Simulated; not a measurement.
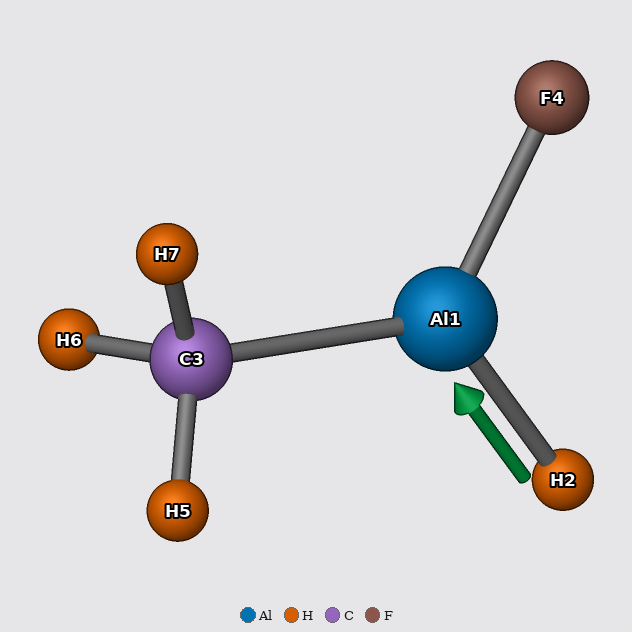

The arrows show one normal mode. Harmonic vibrations computed with RKS PBE0-D4/def2-TZVP at a stationary point of the same level.

**What kind of motion is it?**

Mostly Al–H stretching.

**Estimate its harmonic wavenumber.**

1948 cm⁻¹; it is mode 12 of 15 counted from the lowest.

The PBE0-D4/def2-TZVP vibrational analysis behind this (7 atoms in its input) took 31 s on 4 threads (processor not recorded). The program was a development build.
